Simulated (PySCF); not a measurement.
# C₃H₆N₂: NMR shifts, electronic excitations and K edges in gas and solvents

Aim: compute the NMR shifts, electronic excitations and K edges of C₃H₆N₂ (`CN(C)C#N`), and see what a dielectric continuum does where one was used.

Computed with PySCF 2.14.0, with density-fitted response routines of our own, on a single molecule, in the gas phase or a continuum. Atoms count from 0, in the outputs and in this text.

### Step 1. The molecule as given

11 atoms, charge 0, multiplicity 1; geometry from: GFN2-xTB.

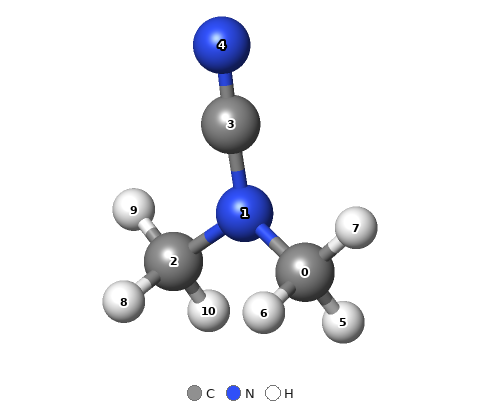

The starting geometry (carbon grey, nitrogen blue, hydrogen white), atoms numbered; sticks join atoms by distance.

### Step 2. Relaxing the molecule at PBE0-D3(BJ)/def2-SVP

What the job is given:

```
{"job": {"xc": "PBE0", "basis": "def2-SVP", "d3": "d3bj", "grid": 1, "kind": "geom"}, "charge": 0, "multiplicity": 1}
C      1.289621     0.183790    -0.097438
N     -0.149962     0.271815    -0.175110
C     -0.889302    -0.955001     0.010964
C     -0.736007     1.417817     0.086410
N     -1.256480     2.429003     0.249180
H      1.646410    -0.510122    -0.861904
H      1.620649    -0.175777     0.884816
H      1.724428     1.165276    -0.277622
H     -0.700036    -1.395737     0.997441
H     -1.954880    -0.755525    -0.086961
H     -0.589016    -1.672868    -0.755740
```

The log of the run:

```text
step   0  E = -226.96597136  max force = 0.035438
step   1  E = -226.96730735  max force = 0.001540
step   2  E = -226.96731494  max force = 0.000623
step   3  E = -226.96731931  max force = 0.000856
step   4  E = -226.96732478  max force = 0.000682
step   5  E = -226.96733533  max force = 0.000564
step   6  E = -226.96734279  max force = 0.000649
step   7  E = -226.96734827  max force = 0.000475
step   8  E = -226.96735170  max force = 0.000260
optimisation converged
```

Run time: 64 s. Hardware: 1 thread, shared host.

Step by step:

| step | energy from step 0 (eV) | largest force component (eV/Å) |
| --- | --- | --- |
| 0 | 0.0000 | 1.8223 |
| 1 | -0.0364 | 0.0792 |
| 2 | -0.0366 | 0.0320 |
| 3 | -0.0367 | 0.0440 |
| 4 | -0.0368 | 0.0351 |
| 5 | -0.0371 | 0.0290 |
| 6 | -0.0373 | 0.0334 |
| 7 | -0.0375 | 0.0244 |
| 8 | -0.0376 | 0.0134 |

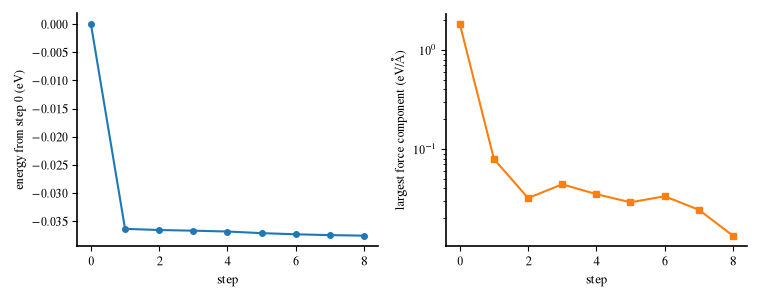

Energy and largest force along the relaxation.

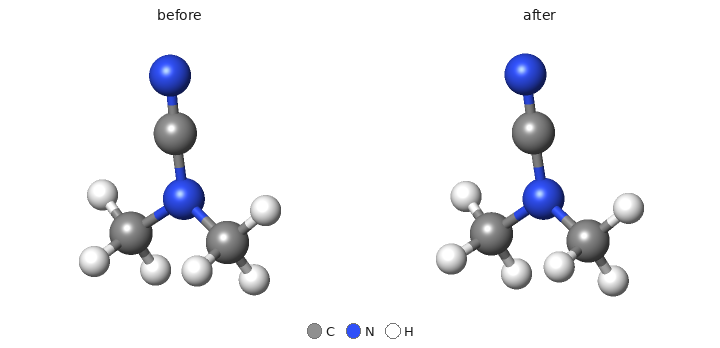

Before and after, at one scale.

Close pairs (by a distance rule), those that changed most:

| bond | before (Å) | after (Å) | change (Å) |
| --- | --- | --- | --- |
| C3–N4 | 1.149 | 1.165 | +0.016 |
| N1–C3 | 1.313 | 1.329 | +0.015 |
| C2–H8 | 1.097 | 1.106 | +0.009 |
| C0–H7 | 1.089 | 1.097 | +0.009 |
| C2–H9 | 1.089 | 1.097 | +0.009 |
| C0–H6 | 1.097 | 1.106 | +0.009 |
| C0–H5 | 1.092 | 1.101 | +0.009 |
| C2–H10 | 1.092 | 1.101 | +0.009 |

The end geometry stands in the next job.

| at the end point | value |
| --- | --- |
| point group (found at 0.08 Å tolerance) | Cs |
| rotational constants (GHz, main isotopes) | 8.978, 4.213, 2.993 |
| dipole moment (D) | 4.78 |

### Step 3. NMR shieldings: PBE0/pcSseg-1 in chloroform

What the job is given:

```
{"job": {"kind": "nmr", "xc": "PBE0", "basis": "pcSseg-1", "solvent": "chloroform", "pop": true}, "charge": 0, "multiplicity": 1}
C      1.466225     0.109731    -0.163329
N      0.021388     0.162203    -0.235122
C     -0.708114    -1.077241    -0.070278
C     -0.593740     1.307133     0.041487
N     -1.140284     2.313725     0.253261
H      1.841427    -0.630308    -0.886976
H      1.826510    -0.171531     0.843746
H      1.885027     1.090119    -0.423970
H     -0.600353    -1.495549     0.947814
H     -1.774163    -0.907227    -0.267982
H     -0.336062    -1.819400    -0.793359
```

With the program's defaults for keys left out, this is: GIAO PBE0/pcSseg-1 NMR shielding, non-relativistic, IEF-PCM chloroform.

The log of the run:

```text
coarse grid: 9104 points
cycle   1  E = -227.0312774608  dE =  5.622e-01  |g| = 4.773e-01  |ddm| = 2.834e+00
cycle   2  E = -226.8614064202  dE =  1.699e-01  |g| = 1.007e+00  |ddm| = 1.094e+00
cycle   3  E = -227.0832329911  dE = -2.218e-01  |g| = 7.100e-02  |ddm| = 7.122e-01
cycle   4  E = -227.0843157864  dE = -1.083e-03  |g| = 2.946e-02  |ddm| = 7.485e-02
cycle   5  E = -227.0845137234  dE = -1.979e-04  |g| = 8.246e-03  |ddm| = 2.428e-02
cycle   6  E = -227.0845279692  dE = -1.425e-05  |g| = 1.878e-03  |ddm| = 6.167e-03
cycle   7  E = -227.0845286087  dE = -6.395e-07  |g| = 6.094e-04  |ddm| = 1.296e-03
final grid: 87840 points
cycle   8  E = -227.1117169182  dE = -2.020e-05  |g| = 6.242e-03  |ddm| = 1.830e-02
cycle   9  E = -227.1117155272  dE =  1.391e-06  |g| = 6.732e-03  |ddm| = 9.459e-03
cycle  10  E = -227.1117265260  dE = -1.100e-05  |g| = 1.201e-03  |ddm| = 5.048e-03
cycle  11  E = -227.1117268107  dE = -2.848e-07  |g| = 3.405e-04  |ddm| = 9.701e-04
cycle  12  E = -227.1117268334  dE = -2.266e-08  |g| = 9.602e-05  |ddm| = 2.320e-04
cycle  13  E = -227.1117268352  dE = -1.782e-09  |g| = 2.795e-05  |ddm| = 6.103e-05
cycle  14  E = -227.1117268353  dE = -1.537e-10  |g| = 4.408e-06  |ddm| = 2.210e-05
converged SCF energy = -227.1117268353

GIAO shielding tensors (ppm)
atom      isotropic    diamagn.    paramagn.     s11        s22        s33       span
  0 C      144.948     245.016    -100.068    122.523    126.467    185.854     63.331
  1 N      228.185     329.212    -101.027    187.058    207.810    289.686    102.628
  2 C      144.857     245.766    -100.909    122.307    126.418    185.846     63.540
  3 C       58.080     258.417    -200.336    -59.185    -51.359    284.786    343.971
  4 N       31.904     341.160    -309.257   -141.072    -13.609    250.391    391.463
  5 H       28.749      28.589       0.160     24.513     26.432     35.301     10.788
  6 H       28.456      28.669      -0.214     24.262     26.303     34.802     10.540
  7 H       28.348      28.332       0.016     24.218     26.472     34.353     10.135
  8 H       28.450      29.051      -0.600     24.264     26.297     34.790     10.525
  9 H       28.347      28.852      -0.504     24.218     26.478     34.347     10.128
 10 H       28.746      28.929      -0.183     24.516     26.427     35.296     10.780
```

Run time: 20 s. Hardware: 1 thread, shared host.

The references, computed at this level on geometries of the same kind, shield at (ppm): 1H TMS 31.25, 13C TMS 185.2, 15N NH3 267.8. Their shielding less the atom's gives the shift. The references are single molecules in the same continuum, so shifts against H2O, NH3, PH3, H3PO4 or CFCl3 are not on the usual liquid scales and can be off by tens of ppm. Atoms listed in one row are averaged.

| atoms | environment | σ (ppm) | δ (ppm) |
| --- | --- | --- | --- |
| C3 | nitrile carbon | 58.1 | 127.1 |
| C0, C2 | methyl carbon bonded to N | 144.9 | 40.3 |
| H5, H6, H7, H8, H9, H10 | hydrogen on a methyl carbon bonded to N | 28.52 | 2.73 |
| N4 | nitrile nitrogen | 31.9 | 235.9 |
| N1 | nitrogen bonded to 3 C | 228.2 | 39.6 |

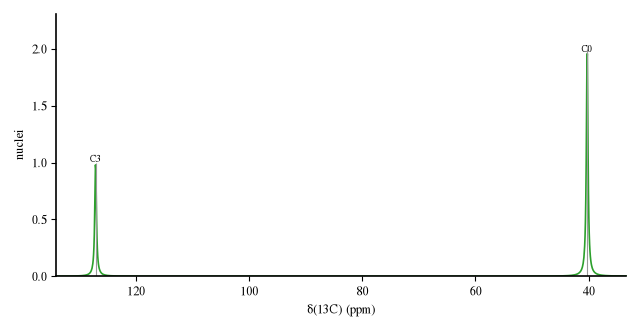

13C lines at the computed shifts, without couplings. Lines are broadened to a width of 0.35 ppm (Lorentzian).

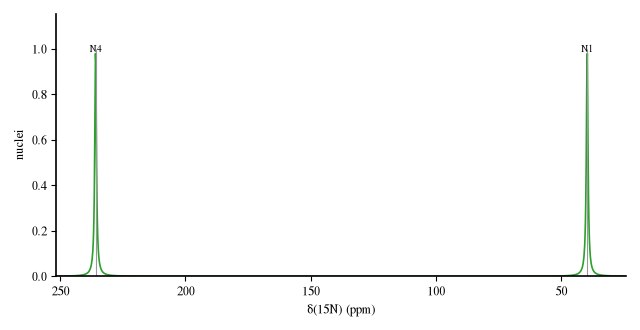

15N lines at the computed shifts, without couplings. Lines are broadened to a width of 0.79 ppm (Lorentzian).

The run also stored atomic charges by several schemes (e):

| atoms | Mulliken | IAO | Hirshfeld | ESP fit |
| --- | --- | --- | --- | --- |
| C0, C2 | -0.08 | -0.30 | -0.05 | -0.38 |
| N1 | -0.67 | -0.18 | -0.04 | -0.19 |
| C3 | 0.38 | 0.23 | 0.11 | 0.58 |
| N4 | -0.39 | -0.39 | -0.33 | -0.65 |

IAO charges:

| atom | value (e) |
| --- | --- |
| C0 | -0.30 |
| N1 | -0.18 |
| C2 | -0.30 |
| C3 | 0.23 |
| N4 | -0.39 |
| H5 | 0.16 |
| H6 | 0.14 |
| H7 | 0.17 |
| H8 | 0.14 |
| H9 | 0.17 |
| H10 | 0.16 |

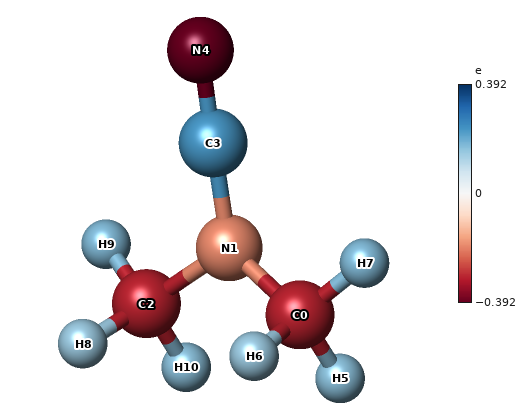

IAO charges, as colours on the atoms.

Mayer bond orders: C0–N1 0.92, N1–C2 0.92, N1–C3 1.14, C3–N4 2.96.

### Step 4. NMR shieldings: PBE0/pcSseg-1 in dimethylsulfoxide

Same as in step 3 but for these lines:

```diff
@@ -1,2 +1,2 @@
-{"job": {"kind": "nmr", "xc": "PBE0", "basis": "pcSseg-1", "solvent": "chloroform", "pop": true}, "charge": 0, "multiplicity": 1}
+{"job": {"kind": "nmr", "xc": "PBE0", "basis": "pcSseg-1", "solvent": "dimethylsulfoxide", "pop": false}, "charge": 0, "multiplicity": 1}
 C      1.466225     0.109731    -0.163329
```

With the program's defaults for keys left out, this is: GIAO PBE0/pcSseg-1 NMR shielding, non-relativistic, IEF-PCM dimethylsulfoxide.

The log of the run:

```text
coarse grid: 9104 points
cycle   1  E = -227.0377784129  dE =  5.558e-01  |g| = 4.689e-01  |ddm| = 2.834e+00
cycle   2  E = -226.8888066342  dE =  1.490e-01  |g| = 9.550e-01  |ddm| = 1.053e+00
cycle   3  E = -227.0869353473  dE = -1.981e-01  |g| = 6.990e-02  |ddm| = 6.736e-01
cycle   4  E = -227.0879905860  dE = -1.055e-03  |g| = 2.786e-02  |ddm| = 7.117e-02
cycle   5  E = -227.0881675836  dE = -1.770e-04  |g| = 7.854e-03  |ddm| = 2.271e-02
cycle   6  E = -227.0881805238  dE = -1.294e-05  |g| = 1.836e-03  |ddm| = 6.034e-03
cycle   7  E = -227.0881811463  dE = -6.225e-07  |g| = 5.679e-04  |ddm| = 1.278e-03
final grid: 87840 points
cycle   8  E = -227.1153603296  dE = -2.033e-05  |g| = 6.209e-03  |ddm| = 1.824e-02
cycle   9  E = -227.1153592666  dE =  1.063e-06  |g| = 6.609e-03  |ddm| = 9.295e-03
cycle  10  E = -227.1153699039  dE = -1.064e-05  |g| = 1.006e-03  |ddm| = 4.847e-03
cycle  11  E = -227.1153701009  dE = -1.970e-07  |g| = 3.123e-04  |ddm| = 8.409e-04
cycle  12  E = -227.1153701194  dE = -1.844e-08  |g| = 9.925e-05  |ddm| = 2.211e-04
cycle  13  E = -227.1153701213  dE = -1.933e-09  |g| = 2.842e-05  |ddm| = 6.406e-05
cycle  14  E = -227.1153701214  dE = -1.618e-10  |g| = 4.211e-06  |ddm| = 2.239e-05
converged SCF energy = -227.1153701214

GIAO shielding tensors (ppm)
atom      isotropic    diamagn.    paramagn.     s11        s22        s33       span
  0 C      145.220     245.039     -99.819    122.799    126.795    186.066     63.267
  1 N      226.753     329.359    -102.606    186.293    204.678    289.288    102.995
  2 C      145.127     245.810    -100.683    122.581    126.744    186.057     63.476
  3 C       56.473     258.334    -201.861    -60.804    -53.095    283.317    344.121
  4 N       37.980     341.983    -304.003   -131.157     -4.811    249.908    381.065
  5 H       28.653      28.467       0.186     24.407     26.316     35.236     10.829
  6 H       28.382      28.591      -0.208     24.180     26.212     34.755     10.576
  7 H       28.338      28.302       0.035     24.176     26.470     34.367     10.191
  8 H       28.377      28.978      -0.601     24.182     26.206     34.743     10.561
  9 H       28.338      28.833      -0.495     24.177     26.476     34.362     10.185
 10 H       28.650      28.812      -0.162     24.409     26.310     35.230     10.821
```

It took 16 s on 1 thread, shared host.

In short: δ C3 129.0, C0 40.3, N4 230.6, N1 41.8, H5 2.78 ppm (means over like atoms).

### Step 5. NMR shieldings: WP04/pcSseg-1 in chloroform

Same as in step 4 but for these lines:

```diff
@@ -1,2 +1,2 @@
-{"job": {"kind": "nmr", "xc": "PBE0", "basis": "pcSseg-1", "solvent": "dimethylsulfoxide", "pop": false}, "charge": 0, "multiplicity": 1}
+{"job": {"kind": "nmr", "xc": "WP04", "basis": "pcSseg-1", "solvent": "chloroform", "pop": false}, "charge": 0, "multiplicity": 1}
 C      1.466225     0.109731    -0.163329
```

Level: GIAO WP04/pcSseg-1 NMR shielding, non-relativistic, IEF-PCM chloroform.

The log of the run:

```text
coarse grid: 9104 points
cycle   1  E = -232.6281635403  dE =  4.986e-01  |g| = 6.894e-01  |ddm| = 2.894e+00
cycle   2  E = -232.2898467558  dE =  3.383e-01  |g| = 1.384e+00  |ddm| = 1.518e+00
cycle   3  E = -232.7141487821  dE = -4.243e-01  |g| = 2.841e-01  |ddm| = 1.108e+00
cycle   4  E = -232.7327401287  dE = -1.859e-02  |g| = 6.014e-02  |ddm| = 2.188e-01
cycle   5  E = -232.7333809084  dE = -6.408e-04  |g| = 2.720e-02  |ddm| = 5.236e-02
cycle   6  E = -232.7335369938  dE = -1.561e-04  |g| = 4.184e-03  |ddm| = 1.837e-02
cycle   7  E = -232.7335400925  dE = -3.099e-06  |g| = 1.348e-03  |ddm| = 3.060e-03
final grid: 87840 points
cycle   8  E = -232.7754275477  dE = -3.054e-05  |g| = 7.916e-03  |ddm| = 2.235e-02
cycle   9  E = -232.7754143940  dE =  1.315e-05  |g| = 1.075e-02  |ddm| = 1.246e-02
cycle  10  E = -232.7754408066  dE = -2.641e-05  |g| = 3.554e-03  |ddm| = 8.405e-03
cycle  11  E = -232.7754434431  dE = -2.636e-06  |g| = 3.655e-04  |ddm| = 2.206e-03
cycle  12  E = -232.7754434687  dE = -2.566e-08  |g| = 1.417e-04  |ddm| = 2.990e-04
cycle  13  E = -232.7754434725  dE = -3.754e-09  |g| = 4.778e-05  |ddm| = 9.016e-05
cycle  14  E = -232.7754434729  dE = -4.293e-10  |g| = 7.942e-06  |ddm| = 3.440e-05
converged SCF energy = -232.7754434729

GIAO shielding tensors (ppm)
atom      isotropic    diamagn.    paramagn.     s11        s22        s33       span
  0 C      131.505     245.554    -114.049    110.113    113.087    171.316     61.203
  1 N      207.780     330.540    -122.760    168.054    186.173    269.114    101.060
  2 C      131.424     246.345    -114.921    109.940    113.023    171.308     61.368
  3 C       49.786     260.508    -210.721    -67.814    -63.584    280.756    348.570
  4 N       24.987     341.283    -316.295   -149.899    -26.382    251.243    401.142
  5 H       29.069      29.032       0.036     25.140     26.901     35.165     10.025
  6 H       28.772      29.253      -0.481     24.884     26.736     34.696      9.812
  7 H       28.734      28.643       0.090     24.922     26.962     34.317      9.396
  8 H       28.767      29.664      -0.897     24.886     26.731     34.685      9.799
  9 H       28.733      29.273      -0.540     24.921     26.967     34.311      9.390
 10 H       29.066      29.389      -0.322     25.142     26.897     35.160     10.018
```

It took 17 s on 1 thread, shared host.

In short: δ C3 123.3, C0 41.7, N4 224.6, N1 41.9, H5 2.69 ppm (means over like atoms).

### Step 6. NMR shieldings: wB97X-D/pcSseg-1 in chloroform

Same as in step 5 but for these lines:

```diff
@@ -1,2 +1,2 @@
-{"job": {"kind": "nmr", "xc": "WP04", "basis": "pcSseg-1", "solvent": "chloroform", "pop": false}, "charge": 0, "multiplicity": 1}
+{"job": {"kind": "nmr", "xc": "wB97X-D", "basis": "pcSseg-1", "solvent": "chloroform", "pop": false}, "charge": 0, "multiplicity": 1}
 C      1.466225     0.109731    -0.163329
```

Method: GIAO wB97X-D/pcSseg-1 NMR shielding, non-relativistic, IEF-PCM chloroform.

The log of the run:

```text
coarse grid: 9104 points
cycle   1  E = -227.1970815855  dE =  6.751e-01  |g| = 5.492e-01  |ddm| = 2.797e+00
cycle   2  E = -227.1165341747  dE =  8.055e-02  |g| = 8.607e-01  |ddm| = 9.934e-01
cycle   3  E = -227.2710048231  dE = -1.545e-01  |g| = 3.365e-02  |ddm| = 5.249e-01
cycle   4  E = -227.2712673487  dE = -2.625e-04  |g| = 2.162e-02  |ddm| = 5.084e-02
cycle   5  E = -227.2713628539  dE = -9.551e-05  |g| = 5.911e-03  |ddm| = 1.777e-02
cycle   6  E = -227.2713716409  dE = -8.787e-06  |g| = 1.514e-03  |ddm| = 6.508e-03
final grid: 87840 points
cycle   7  E = -227.3037108171  dE = -1.120e-04  |g| = 5.835e-03  |ddm| = 2.926e-02
cycle   8  E = -227.3037120758  dE = -1.259e-06  |g| = 6.004e-03  |ddm| = 7.737e-03
cycle   9  E = -227.3037189603  dE = -6.884e-06  |g| = 6.786e-04  |ddm| = 3.182e-03
cycle  10  E = -227.3037190164  dE = -5.617e-08  |g| = 6.024e-04  |ddm| = 9.482e-04
cycle  11  E = -227.3037190993  dE = -8.284e-08  |g| = 9.853e-05  |ddm| = 5.368e-04
cycle  12  E = -227.3037191023  dE = -3.050e-09  |g| = 3.422e-05  |ddm| = 1.441e-04
cycle  13  E = -227.3037191029  dE = -5.546e-10  |g| = 6.720e-06  |ddm| = 8.222e-05
converged SCF energy = -227.3037191029

GIAO shielding tensors (ppm)
atom      isotropic    diamagn.    paramagn.     s11        s22        s33       span
  0 C      144.771     244.750     -99.978    122.150    126.922    185.242     63.092
  1 N      231.360     329.603     -98.242    189.185    212.132    292.765    103.580
  2 C      144.677     245.494    -100.817    121.921    126.878    185.231     63.310
  3 C       56.858     258.969    -202.111    -61.422    -54.522    286.517    347.939
  4 N       32.063     341.762    -309.699   -142.217    -12.539    250.946    393.163
  5 H       28.865      28.719       0.146     24.636     26.563     35.396     10.760
  6 H       28.573      28.840      -0.267     24.375     26.440     34.905     10.529
  7 H       28.479      28.430       0.049     24.328     26.617     34.491     10.163
  8 H       28.567      29.223      -0.656     24.376     26.434     34.891     10.515
  9 H       28.478      28.961      -0.483     24.327     26.623     34.484     10.156
 10 H       28.863      29.058      -0.195     24.639     26.557     35.394     10.755
```

It took 22 s on 1 thread, shared host.

In short: δ C3 128.4, C0 40.6, N4 234.1, N1 34.8, H5 2.72 ppm (means over like atoms).

### Step 7. Excited states and response: PBE0/def2-SVPD

Same as in step 6 but for these lines:

```diff
@@ -1,2 +1,2 @@
-{"job": {"kind": "nmr", "xc": "wB97X-D", "basis": "pcSseg-1", "solvent": "chloroform", "pop": false}, "charge": 0, "multiplicity": 1}
+{"job": {"kind": "uv", "xc": "PBE0", "basis": "def2-SVPD", "dynamic": true, "nstates": 6, "ntriplets": 0}, "charge": 0, "multiplicity": 1}
 C      1.466225     0.109731    -0.163329
```

Method: TDDFT PBE0/def2-SVPD, vertical, gas phase, core orbitals frozen in the response.

The log of the run:

```text
coarse grid: 9104 points
cycle   1  E = -226.8852754894  dE =  5.401e-01  |g| = 4.916e-01  |ddm| = 4.350e+00
cycle   2  E = -226.6358005520  dE =  2.495e-01  |g| = 1.162e+00  |ddm| = 1.792e+00
cycle   3  E = -226.9457164322  dE = -3.099e-01  |g| = 6.935e-02  |ddm| = 1.290e+00
cycle   4  E = -226.9467438257  dE = -1.027e-03  |g| = 3.355e-02  |ddm| = 1.285e-01
cycle   5  E = -226.9470125379  dE = -2.687e-04  |g| = 8.791e-03  |ddm| = 4.150e-02
cycle   6  E = -226.9470292438  dE = -1.671e-05  |g| = 1.808e-03  |ddm| = 1.140e-02
cycle   7  E = -226.9470298749  dE = -6.311e-07  |g| = 5.857e-04  |ddm| = 2.737e-03
final grid: 87840 points
cycle   8  E = -226.9735720450  dE = -2.064e-05  |g| = 6.077e-03  |ddm| = 6.108e-02
cycle   9  E = -226.9735699961  dE =  2.049e-06  |g| = 6.775e-03  |ddm| = 1.518e-02
cycle  10  E = -226.9735812838  dE = -1.129e-05  |g| = 1.407e-03  |ddm| = 7.403e-03
cycle  11  E = -226.9735816953  dE = -4.115e-07  |g| = 3.915e-04  |ddm| = 1.714e-03
cycle  12  E = -226.9735817262  dE = -3.092e-08  |g| = 1.003e-04  |ddm| = 4.474e-04
cycle  13  E = -226.9735817282  dE = -2.016e-09  |g| = 2.531e-05  |ddm| = 1.205e-04
cycle  14  E = -226.9735817284  dE = -1.356e-10  |g| = 5.674e-06  |ddm| = 4.351e-05
converged SCF energy = -226.9735817284

Static polarisability (au): isotropic 50.704, principal 39.757 47.628 64.728

Singlet excitations
state   eV       nm        f      main configurations
  1   5.9464    208.5   0.00026   H->L+1 0.85, H->L+3 0.12
  2   6.1109    202.9   0.02709   H->L 0.96
  3   7.2008    172.2   0.00468   H->L+2 0.95
  4   7.5145    165.0   0.00126   H->L+3 0.86, H->L+1 0.13
  5   7.6134    162.8   0.06092   H->L+4 0.78, H-1->L+1 0.15
  6   7.9395    156.2   0.02425   H->L+5 0.97
```

It took 32 s on 1 thread, shared host.

Frontier orbitals and where they lie:

| orbital | eV | atoms |
| --- | --- | --- |
| HOMO−3 | -10.35 | C3 31 %, N4 29 %, N1 16 % |
| HOMO−2 | -9.97 | N4 79 %, C3 17 % |
| HOMO−1 | -9.30 | N4 48 %, C3 39 %, N1 5 % |
| HOMO | -7.05 | N1 37 %, N4 29 %, C3 13 % |
| LUMO | 0.29 | C0 22 %, C2 22 %, C3 13 % |
| LUMO+1 | 0.81 | N4 28 %, C3 18 %, C2 10 % |
| LUMO+2 | 1.42 | C3 28 %, H5 9 %, N4 8 % |

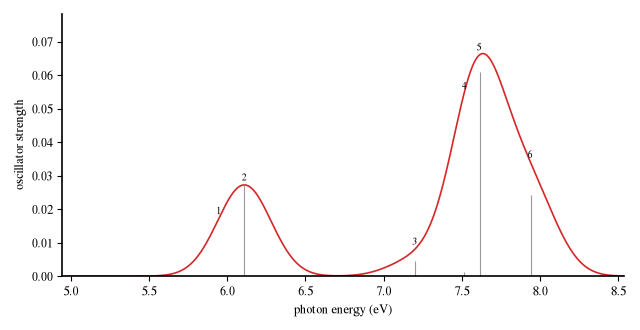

Absorption spectrum from the 6 singlet states computed; above the last one it falls off for lack of states. Lines are broadened to a width of 0.40 eV (Gaussian).

Further results of this job:

| property | computed |
| --- | --- |
| dipole moment (D) | 4.98 |
| polarisability (Å³) | 7.51 |
| HOMO–LUMO gap (eV) | 7.34 |
| −ε(HOMO) (eV) | 7.05 |
| C6 with itself (au) | 1123 |

(Continued in part 2 of 2.)
